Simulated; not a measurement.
## AlH₂IO: a changed input and its effect

System: AlH₂IO.
Method of run 1: RKS PBE0-D4/def2-TZVP.

Text and figures count atoms from 1; the logs count them from 0 in places.

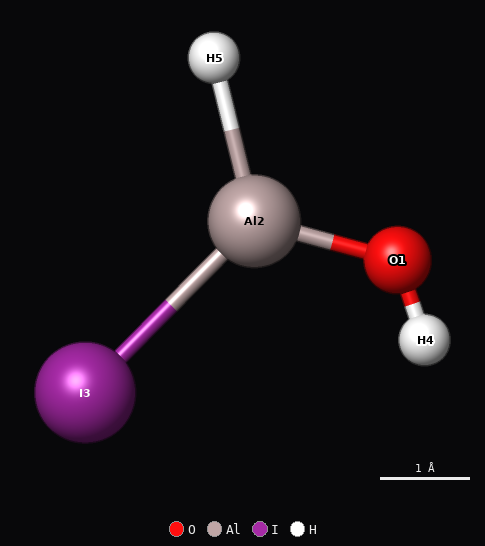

The structure as given in the input (ball-and-stick view, seen on its broad side; atoms are numbered from 1 in the order of the input). Sticks mark near contacts.

**The input, run 1**
```yaml
crystal:
  periodic: [false, false, false]
  atoms:
    - { symbol: O, position_ang: [-1.247382, -0.307226, -0.359291] }
    - { symbol: Al, position_ang: [0.184441, 0.426994, 0.141891] }
    - { symbol: I, position_ang: [2.475481, -1.04995, 0.273088] }
    - { symbol: H, position_ang: [-1.314579, -1.228285, -0.607084] }
    - { symbol: H, position_ang: [0.162914, 2.278702, 0.605564] }
basis:
  gaussian: { orbitals: def2-TZVP }
hamiltonian:
  xc: pbe0
  dispersion: d4
output:
  forces: true
```

Launched with:
```bash
dft run input.yaml --threads 1 --pin off --max-ram 2560MiB --backend cpu --events-out ev --progress --plain --runs-dir out
```

Hardware: 1 thread of Arm Neoverse V1, 24 GiB of memory available, shared host.

**Output (run 1)**
```
Engine: dft, aarch64-unknown-linux-gnu
Functional definition: PBE0
  parameter a = 0.25
  parameter kappa = 0.804
  parameter beta = 0.06672455060314922
  exchange = (1 - a)*pbe_x(kappa = kappa, mu = beta*pi^2/3) + a*exact_x
  correlation = pbe_c(beta = beta)
936 factors; their error is unknown
mean field evaluation 1: about -16770.2581 eV, gradient 5.7e1 eV
mean field evaluation 2: about -16745.9121 eV, gradient 1.2e2 eV
mean field evaluation 4: about -16775.6258 eV, gradient 5.2e0 eV
mean field evaluation 8: about -16775.9831 eV, gradient 7.4e-1 eV
mean field evaluation 16: about -16775.9834 eV, gradient 1.5e-5 eV
mean field -16775.98340111 eV, -616.5060188208 hartree, gradient 1.5e-5 eV, S^2 0.000000; 0 other end points of the search recorded, 0 dependent functions left out
the calculation of the forces begins
reference -16775.98342886 eV, -616.5060198406 hartree; 24, 24 occupied and 106, 106 virtual orbitals, 936 factors
Total energy: -16776.07207013 eV, -616.5092773472 hartree
Atom 0 at    -1.247382    -0.307226    -0.359291 Å, force     0.213335     0.124589     0.078501 eV/Å
Atom 1 at     0.184441     0.426994     0.141891 Å, force     1.209541     1.426664     0.627453 eV/Å
Atom 2 at     2.475481    -1.049950     0.273088 Å, force    -1.494516     0.962278    -0.085892 eV/Å
Atom 3 at    -1.314579    -1.228285    -0.607084 Å, force     0.006331    -0.054687    -0.012438 eV/Å
Atom 4 at     0.162914     2.278702     0.605564 Å, force     0.065309    -2.458844    -0.607624 eV/Å
Dipole moment:    -0.232156    -0.102566    -0.077108 e Å
```

For run 2 the input was changed thus:
```diff
-    - { symbol: I, position_ang: [2.475481, -1.04995, 0.273088] }
+    - { symbol: I, position_ang: [3.063143, -1.428793, 0.306741] }
-    - { symbol: H, position_ang: [0.162914, 2.278702, 0.605564] }
+    - { symbol: H, position_ang: [0.168902, 1.763638, 0.47659] }
```

Predict how the results change.

With the same method and basis, run 2 lies 30.3 kcal/mol higher. The largest force goes from 2.534 to 5.058 eV/Å.

**Output (run 2)**
```
Engine: dft, aarch64-unknown-linux-gnu
Functional definition: PBE0
  parameter a = 0.25
  parameter kappa = 0.804
  parameter beta = 0.06672455060314922
  exchange = (1 - a)*pbe_x(kappa = kappa, mu = beta*pi^2/3) + a*exact_x
  correlation = pbe_c(beta = beta)
936 factors; their error is unknown
mean field evaluation 1: about -16768.3658 eV, gradient 5.8e1 eV
mean field evaluation 2: about -16741.9749 eV, gradient 1.2e2 eV
mean field evaluation 4: about -16774.0815 eV, gradient 9.8e0 eV
mean field evaluation 8: about -16774.6805 eV, gradient 7.6e-1 eV
mean field evaluation 16: about -16774.6809 eV, gradient 2.0e-5 eV
mean field -16774.68087405 eV, -616.4581518342 hartree, gradient 2.0e-5 eV, S^2 0.000000; 0 other end points of the search recorded, 0 dependent functions left out
the calculation of the forces begins
reference -16774.68090362 eV, -616.4581529208 hartree; 24, 24 occupied and 106, 106 virtual orbitals, 936 factors
Total energy: -16774.75699958 eV, -616.4609493958 hartree
Atom 0 at    -1.247382    -0.307226    -0.359291 Å, force     0.545755    -0.019406     0.115316 eV/Å
Atom 1 at     0.184441     0.426994     0.141891 Å, force     1.170166    -4.826124    -0.962949 eV/Å
Atom 2 at     3.063143    -1.428793     0.306741 Å, force    -1.856487     1.169797    -0.113150 eV/Å
Atom 3 at    -1.314579    -1.228285    -0.607084 Å, force    -0.084486    -0.099117    -0.043685 eV/Å
Atom 4 at     0.168902     1.763638     0.476590 Å, force     0.225052     3.774851     1.004468 eV/Å
Dipole moment:    -0.793038     0.370729    -0.080967 e Å
```

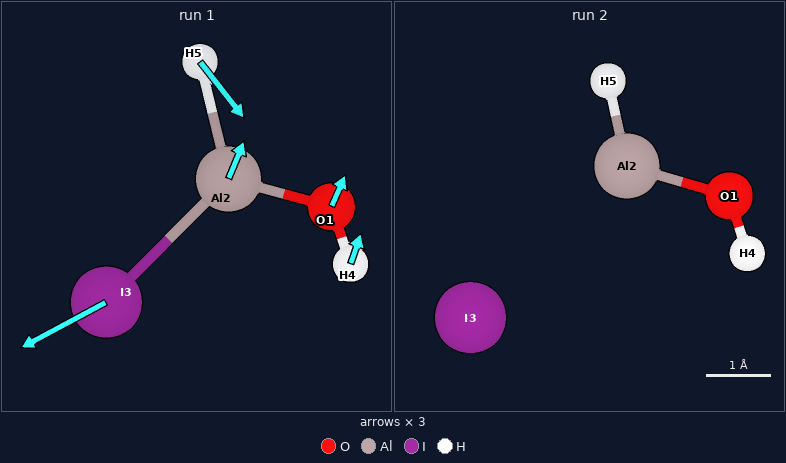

The two input geometries at one scale (ball-and-stick view, seen at a tilt). The teal arrows on the first give the shifts of the atoms after the best rigid fit, magnified 3 times. The atom that moves furthest after the best rigid fit is I3 (0.52 Å). By element the largest moves are I 0.52 Å, H 0.39 Å, Al 0.22 Å, O 0.19 Å. Among the contacts that change: Al2–I3 2.729 → 3.429 Å, Al2–H5 1.909 → 1.378 Å.

**The two runs side by side**

| quantity | run 1 | run 2 |
| --- | --- | --- |
| outcome | converged | converged |
| total energy (hartree) | −616.509277 | −616.460949 |
| largest force (eV/Å) | 2.534 | 5.058 |
| basis functions | 130 | 130 |
| wall time (shared host) | 3.7 s | 3.6 s |
